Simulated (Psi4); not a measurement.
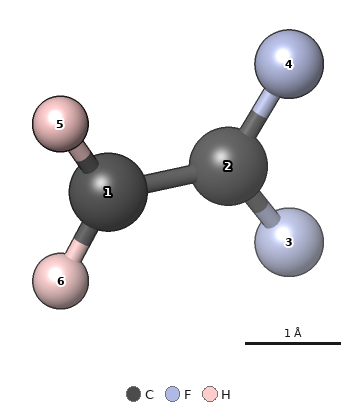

Fig. 1: The structure (ball-and-stick view, seen at a tilt; atoms are numbered from 1 in the order of the input).

## Run report: C2H2F2 (charge +1), excited-state calculation

The run: excited-state calculation of C2H2F2, charge +1, multiplicity 2, SMILES [CH2+][C](F)F. Method and program: CIS/6-31G*, UHF (Psi4 1.11).

The geometry comes from this level: GFN2-xTB.

What the program printed
```
Psi4 1.11 release

   => Loading Basis Set <=

    Name: 6-31G*
    Role: ORBITAL
    Keyword: BASIS

         ---------------------------------------------------------
                                   SCF
                              UHF Reference
                        1 Threads,   1525 MiB Core
         ---------------------------------------------------------

  ==> Geometry <==

    Molecular point group: c1
    Full point group: C1

    Geometry (in Bohr), charge = 1, multiplicity = 2:

       Center              X                  Y                   Z               Mass
    ------------   -----------------  -----------------  -----------------  -----------------
         C           -1.173475463438     2.365852668909    -0.946762168509    12.000000000000
         C           -0.075639073438     0.153210138909    -0.061501068509    12.000000000000
         F           -1.344438983438    -1.701782811091     0.814349201491    18.998403162730
         F            2.304376496562    -0.233749071091    -0.039807008509    18.998403162730
         H           -0.003168073438     3.895056838909    -1.676026378509     1.007825032230
         H           -3.219519733438     2.597400808909    -0.919569008509     1.007825032230

  Running in c1 symmetry.

  Rotational constants: A =      0.37572  B =      0.34449  C =      0.17971 [cm^-1]
  Rotational constants: A =  11263.91806  B =  10327.45680  C =   5387.68979 [MHz]
  Nuclear repulsion =  118.497687052403251

  Charge       = 1
  Multiplicity = 2
  Electrons    = 31
  Nalpha       = 16
  Nbeta        = 15

  ==> Algorithm <==

  SCF Algorithm Type is PK.
  DIIS enabled.
  MOM disabled.
  Fractional occupation disabled.
  Guess Type is SAD.
  Energy threshold   = 1.00e-06
  Density threshold  = 1.00e-06
  Integral threshold = 1.00e-12

  ==> Primary Basis <==

  Basis Set: 6-31G*
    Blend: 6-31G*
    Number of shells: 28
    Number of basis functions: 64
    Number of Cartesian functions: 64
    Spherical Harmonics?: false
    Max angular momentum: 2

  ==> Integral Setup <==

  Using in-core PK algorithm.
   Calculation information:
      Number of atoms:                   6
      Number of AO shells:              28
      Number of primitives:             68
      Number of atomic orbitals:        64
      Number of basis functions:        64

      Integral cutoff                 1.00e-12
      Number of threads:                 1

  Performing in-core PK
  Using 4328480 doubles for integral storage.
  We computed 80465 shell quartets total.
  Whereas there are 82621 unique shell quartets.

  ==> DiskJK: Disk-Based J/K Matrices <==

    J tasked:                  Yes
    K tasked:                  Yes
    wK tasked:                  No
    Memory [MiB]:             1144
    Schwarz Cutoff:          1E-12

  Minimum eigenvalue in the overlap matrix is 3.0564709513E-03.
  Reciprocal condition number of the overlap matrix is 4.8945262877E-04.
    Using symmetric orthogonalization.

  ==> Pre-Iterations <==

  SCF Guess: Superposition of Atomic Densities via on-the-fly atomic UHF (no occupation information).

   -------------------------
    Irrep   Nso     Nmo
   -------------------------
     A         64      64
   -------------------------
    Total      64      64
   -------------------------

  ==> Iterations <==

                        Total Energy        Delta E     RMS |[F,P]|

   @UHF iter SAD:  -275.12117178565137   -2.75121e+02   0.00000e+00
   @UHF iter   1:  -275.31175667804587   -1.90585e-01   7.24737e-03 ADIIS/DIIS
   @UHF iter   2:  -275.39367102442765   -8.19143e-02   3.56723e-03 ADIIS/DIIS
   @UHF iter   3:  -275.41294481355101   -1.92738e-02   8.59935e-04 ADIIS/DIIS
   @UHF iter   4:  -275.41441469217858   -1.46988e-03   2.42238e-04 ADIIS/DIIS
   @UHF iter   5:  -275.41466548877361   -2.50797e-04   8.50913e-05 DIIS
   @UHF iter   6:  -275.41471353097234   -4.80422e-05   3.67627e-05 DIIS
   @UHF iter   7:  -275.41472260933119   -9.07836e-06   1.59515e-05 DIIS
   @UHF iter   8:  -275.41472477571017   -2.16638e-06   5.97067e-06 DIIS
   @UHF iter   9:  -275.41472506599371   -2.90284e-07   1.96976e-06 DIIS
   @UHF iter  10:  -275.41472510528649   -3.92928e-08   7.96790e-07 DIIS
  Energy and wave function converged.

  ==> Post-Iterations <==

   @Spin Contamination Metric:   5.523460773E-03
   @S^2 Expected:                7.500000000E-01
   @S^2 Observed:                7.555234608E-01
   @S   Expected:                5.000000000E-01
   @S   Observed:                5.000000000E-01

    Orbital Energies [Eh]
    ---------------------

    Alpha Occupied:

       1A    -26.662694     2A    -26.662583     3A    -11.803232
       4A    -11.593317     5A     -2.028420     6A     -1.954704
       7A     -1.402573     8A     -1.195132     9A     -1.113311
      10A     -1.075369    11A     -1.060362    12A     -0.980757
      13A     -0.960871    14A     -0.932504    15A     -0.892770
      16A     -0.734857

    Alpha Virtual:

      17A     -0.153246    18A      0.023247    19A      0.024949
      20A      0.089439    21A      0.186504    22A      0.191256
      23A      0.410880    24A      0.447655    25A      0.486640
      26A      0.502414    27A      0.515795    28A      0.535913
      29A      0.768044    30A      0.878341    31A      0.881210
      32A      0.927507    33A      1.089344    34A      1.184143
      35A      1.195433    36A      1.232002    37A      1.367007
      38A      1.375242    39A      1.383175    40A      1.399904
      41A      1.603386    42A      1.614970    43A      1.696964
      44A      1.777848    45A      1.783594    46A      1.846537
      47A      1.959729    48A      1.974700    49A      1.985699
      50A      2.050476    51A      2.065792    52A      2.174929
      53A      2.175771    54A      2.426844    55A      2.565474
      56A      2.606710    57A      2.844759    58A      3.075889
      59A      3.157656    60A      3.197306    61A      4.111302
      62A      4.332462    63A      4.755137    64A      5.289023

    Beta Occupied:

       1A    -26.659416     2A    -26.659309     3A    -11.799039
       4A    -11.577344     5A     -2.020208     6A     -1.946716
       7A     -1.336022     8A     -1.181816     9A     -1.109218
      10A     -1.045083    11A     -1.036666    12A     -0.957777
      13A     -0.946712    14A     -0.921435    15A     -0.882249

    Beta Virtual:

      16A     -0.276348    17A     -0.038703    18A      0.031383
      19A      0.038544    20A      0.107388    21A      0.193110
      22A      0.205089    23A      0.451955    24A      0.458638
      25A      0.490608    26A      0.521423    27A      0.562274
      28A      0.588647    29A      0.778423    30A      0.880265
      31A      0.891102    32A      0.945780    33A      1.092940
      34A      1.205872    35A      1.233579    36A      1.241100
      37A      1.376479    38A      1.381965    39A      1.388320
      40A      1.415058    41A      1.631554    42A      1.665822
      43A      1.705855    44A      1.785221    45A      1.790488
      46A      1.849450    47A      1.967062    48A      1.980424
      49A      2.019015    50A      2.066921    51A      2.079628
      52A      2.178788    53A      2.192459    54A      2.448106
      55A      2.583753    56A      2.620721    57A      2.850147
      58A      3.079454    59A      3.160778    60A      3.199756
      61A      4.126225    62A      4.343893    63A      4.761254
      64A      5.291306

    Final Occupation by Irrep:
              A
    DOCC [    15 ]
    SOCC [     1 ]
    NA   [    16 ]
    NB   [    15 ]

  @UHF Final Energy:  -275.41472510528649

   => Energetics <=

    Nuclear Repulsion Energy =            118.4976870524032506
    One-Electron Energy =                -606.6924353393446836
    Two-Electron Energy =                 212.7800231816549399
    Total Energy =                       -275.4147251052864931

  UHF NO Occupations:
  HONO-2 :   14  A 1.9994929
  HONO-1 :   15  A 1.9983641
  HONO-0 :   16  A 1.0000000
  LUNO+0 :   17  A 0.0016359
  LUNO+1 :   18  A 0.0005071
  LUNO+2 :   19  A 0.0002450
  LUNO+3 :   20  A 0.0002430

Computation Completed

Properties will be evaluated at   0.000000,   0.000000,   0.000000 [a0]

Properties computed using the SCF density matrix

 Multipole Moments:

 ------------------------------------------------------------------------------------
     Multipole            Electronic (a.u.)      Nuclear  (a.u.)        Total (a.u.)
 ------------------------------------------------------------------------------------

 L = 1.  Multiply by 2.5417464519 to convert [e a0] to [Debye]
 Dipole X            :          1.3467074           -2.0779374           -0.7312300
 Dipole Y            :         -2.7115884            4.1870476            1.4754592
 Dipole Z            :          1.0840949           -1.6742951           -0.5902002
 Magnitude           :                                                    1.7492894

 ------------------------------------------------------------------------------------

	total time  =          1 seconds =       0.02 minutes

******************************************************************************************
**********                               WARNING                                **********
**********       The names of excited state variables changed between 1.5       **********
**********     and 1.6. For a quick solution, remove the symmetry specifier     **********
**********   from the variable name. For full details, see 'Notes on Psivars'   **********
**********                        in the documentation.                         **********
******************************************************************************************

         ---------------------------------------------------------
                         TDSCF excitation energies
         ---------------------------------------------------------

  ==> Options <==

     Residual threshold  : 1.0000e-04
     Initial guess       : denominators
     Reference           : UHF
     Solver type         : TDA (Davidson)

  ==> Requested Excitations <==

      10 singlet states with A symmetry

  ==> Seeking the lowest 10 singlet states with A symmetry

                         Generalized Davidson Solver

  ==> Options <==

    Max number of iterations        = 60
    Eigenvector tolerance           = 1.0000e-04
    Max number of expansion vectors = 2000

  => Iterations <=
                           Max[D[value]]     Max[|R|]   # vectors
  DavidsonSolver iter   1:   4.60247e-01  1.82525e-01     40
  DavidsonSolver iter   2:   3.48232e-02  7.78823e-02     50
  DavidsonSolver iter   3:   4.61798e-03  1.56273e-02     60
  DavidsonSolver iter   4:   2.27919e-04  6.37953e-03     70
  DavidsonSolver iter   5:   4.68931e-05  2.20991e-03     80
  DavidsonSolver iter   6:   2.86382e-06  7.34976e-04     89
  DavidsonSolver iter   7:   2.76316e-07  2.48750e-04     95
  DavidsonSolver iter   8:   2.93925e-08  7.75092e-05     97      Converged

******************************************************************************************
**********                               WARNING                                **********
**********  Length-gauge rotatory strengths are **NOT** gauge-origin invariant  **********
******************************************************************************************

                                    Excitation Energy         Total Energy        Oscillator Strength             Rotatory Strength
     #   Sym: GS->ES (Trans)        au              eV              au          au (length)    au (velocity)    au (length)    au (velocity)
    ---- -------------------- --------------- --------------- --------------- --------------- --------------- --------------- ---------------
     1        A->A (1 A)       0.22210         6.04376        -275.19262       0.0000          0.0000          0.0000          0.0000
     2        A->A (1 A)       0.25165         6.84762        -275.16308       0.2198          0.0833         -0.0001         -0.0001
     3        A->A (1 A)       0.25209         6.85968        -275.16264       0.0001          0.0010          0.0000         -0.0000
     4        A->A (1 A)       0.33934         9.23383        -275.07539       0.0000          0.0000          0.0000          0.0000
     5        A->A (1 A)       0.34512         9.39113        -275.06961       0.0292          0.0015          0.0000          0.0000
     6        A->A (1 A)       0.38546         10.48884       -275.02927       0.0015          0.0030          0.0000         -0.0000
     7        A->A (1 A)       0.40066         10.90261       -275.01406       0.0178          0.0023         -0.0000          0.0000
     8        A->A (1 A)       0.40273         10.95871       -275.01200       0.0000          0.0000          0.0001          0.0001
     9        A->A (1 A)       0.41357         11.25392       -275.00115       0.0297          0.0096          0.0001          0.0000
     10       A->A (1 A)       0.42457         11.55318       -274.99015       0.0000          0.0000         -0.0001         -0.0001

Contributing excitations
Only contributions with abs(coeff) > 1.00e-01 will be printed:

Excited State    1 (1 A):   0.22210 au   205.14 nm f = 0.0000
Alpha orbitals:
  Sums of squares: Xssq =  5.874481e-03
Beta orbitals:
  Sums of squares: Xssq =  9.941255e-01
     12a (b) ->  16a (b)   -0.100615 ( 1.012%)
     15a (b) ->  16a (b)   -0.940355 (88.427%)
     15a (b) ->  17a (b)   -0.273462 ( 7.478%)

Excited State    2 (1 A):   0.25165 au   181.06 nm f = 0.2198
Alpha orbitals:
  Sums of squares: Xssq =  9.768211e-01
     16a (a) ->  17a (a)   -0.979974 (96.035%)
Beta orbitals:
  Sums of squares: Xssq =  2.317891e-02

Excited State    3 (1 A):   0.25209 au   180.74 nm f = 0.0001
Alpha orbitals:
  Sums of squares: Xssq =  3.816074e-03
Beta orbitals:
  Sums of squares: Xssq =  9.961839e-01
      7a (b) ->  16a (b)   -0.124424 ( 1.548%)
     10a (b) ->  16a (b)    0.167998 ( 2.822%)
     10a (b) ->  17a (b)    0.141112 ( 1.991%)
     14a (b) ->  16a (b)    0.955627 (91.322%)

Excited State    4 (1 A):   0.33934 au   134.27 nm f = 0.0000
Alpha orbitals:
  Sums of squares: Xssq =  3.217565e-03
Beta orbitals:
  Sums of squares: Xssq =  9.967824e-01
     12a (b) ->  16a (b)    0.926550 (85.849%)
     12a (b) ->  17a (b)   -0.314009 ( 9.860%)
     15a (b) ->  16a (b)   -0.118551 ( 1.405%)
     15a (b) ->  17a (b)    0.131713 ( 1.735%)

Excited State    5 (1 A):   0.34512 au   132.02 nm f = 0.0292
Alpha orbitals:
  Sums of squares: Xssq =  6.775797e-02
     12a (a) ->  17a (a)   -0.226232 ( 5.118%)
Beta orbitals:
  Sums of squares: Xssq =  9.322420e-01
     13a (b) ->  16a (b)   -0.911947 (83.165%)
     13a (b) ->  17a (b)    0.303828 ( 9.231%)

Excited State    6 (1 A):   0.38546 au   118.21 nm f = 0.0015
Alpha orbitals:
  Sums of squares: Xssq =  4.930907e-01
     11a (a) ->  17a (a)   -0.113740 ( 1.294%)
     14a (a) ->  17a (a)   -0.676500 (45.765%)
Beta orbitals:
  Sums of squares: Xssq =  5.069093e-01
     10a (b) ->  16a (b)    0.575028 (33.066%)
     14a (b) ->  17a (b)    0.382779 (14.652%)

Excited State    7 (1 A):   0.40066 au   113.72 nm f = 0.0178
Alpha orbitals:
  Sums of squares: Xssq =  5.519462e-01
      7a (a) ->  17a (a)    0.126872 ( 1.610%)
     14a (a) ->  17a (a)   -0.652009 (42.512%)
     16a (a) ->  18a (a)    0.243609 ( 5.935%)
     16a (a) ->  20a (a)    0.158705 ( 2.519%)
Beta orbitals:
  Sums of squares: Xssq =  4.480538e-01
     10a (b) ->  16a (b)   -0.587656 (34.534%)
     14a (b) ->  16a (b)    0.133963 ( 1.795%)
     14a (b) ->  17a (b)   -0.263234 ( 6.929%)

Excited State    8 (1 A):   0.40273 au   113.14 nm f = 0.0000
Alpha orbitals:
  Sums of squares: Xssq =  9.856163e-01
     15a (a) ->  17a (a)    0.982595 (96.549%)
Beta orbitals:
  Sums of squares: Xssq =  1.438369e-02

Excited State    9 (1 A):   0.41357 au   110.17 nm f = 0.0297
Alpha orbitals:
  Sums of squares: Xssq =  8.841733e-02
     10a (a) ->  17a (a)   -0.258783 ( 6.697%)
Beta orbitals:
  Sums of squares: Xssq =  9.115827e-01
     11a (b) ->  16a (b)   -0.896328 (80.340%)
     11a (b) ->  17a (b)    0.315185 ( 9.934%)

Excited State   10 (1 A):   0.42457 au   107.32 nm f = 0.0000
Alpha orbitals:
  Sums of squares: Xssq =  9.790715e-01
     16a (a) ->  19a (a)   -0.958401 (91.853%)
     16a (a) ->  21a (a)   -0.173660 ( 3.016%)
Beta orbitals:
  Sums of squares: Xssq =  2.092854e-02
      9a (b) ->  16a (b)    0.114378 ( 1.308%)

******************************************************************************************
**********                               WARNING                                **********
**********       The names of excited state variables changed between 1.5       **********
**********     and 1.6. For a quick solution, remove the symmetry specifier     **********
**********   from the variable name. For full details, see 'Notes on Psivars'   **********
**********                        in the documentation.                         **********
******************************************************************************************

    Psi4 run time: 0:00:03.63
```

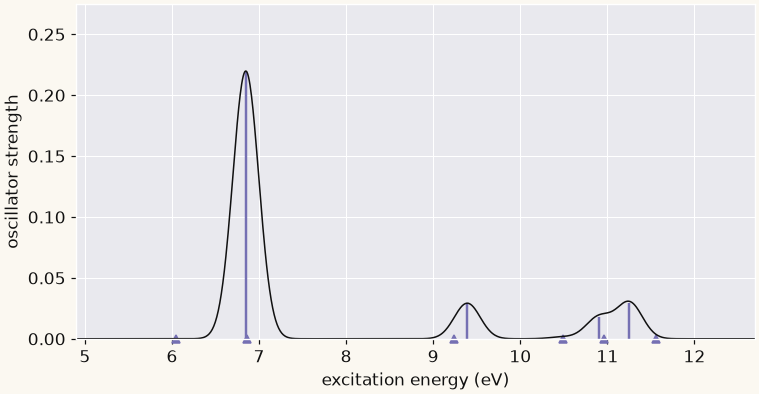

Fig. 2: Computed excitations as sticks (degenerate states added up, dark ones marked on the axis), with a Gaussian envelope of 0.35 eV full width at half maximum, scaled to the tallest. Of the 10 states the lowest lies at 6.04 eV (f = 0.000); the strongest line is at 6.85 eV, or 181 nm (f = 0.220).

The run was set up as follows.

Input (job.in)
```python
memory 1600 MB

molecule m {
  1 2
  C     -0.58815836     1.18652124    -0.47520943
  C      0.50967803    -1.02612129     0.41005167
  F     -0.75912188    -2.88111424     1.28590194
  F      2.88969360    -1.41308050     0.43174573
  H      0.58214903     2.71572541    -1.20447364
  H     -2.63420263     1.41806938    -0.44801627
  units au
  symmetry c1
}

set {
  basis 6-31G*
  reference uhf
  scf_type pk
  save_jk true
}

from psi4.driver.procrouting.response.scf_response import tdscf_excitations
E, wfn = energy('scf', return_wfn=True)
states = tdscf_excitations(wfn, states=10, tda=True)
```

Run as:
```bash
psi4 job.in job.out -n 1
```

Key numbers

```tsv
quantity	value
outcome	converged
total energy	−275.414725 hartree
basis functions	64
⟨S²⟩	0.756
lowest excitation	6.04 eV
hardware	1 thread of INTEL XEON PLATINUM @ 2.30GHz (Emerald Rapids), 24 GiB of memory available, shared host
wall time	4.5 s
peak memory	0.24 GiB
```
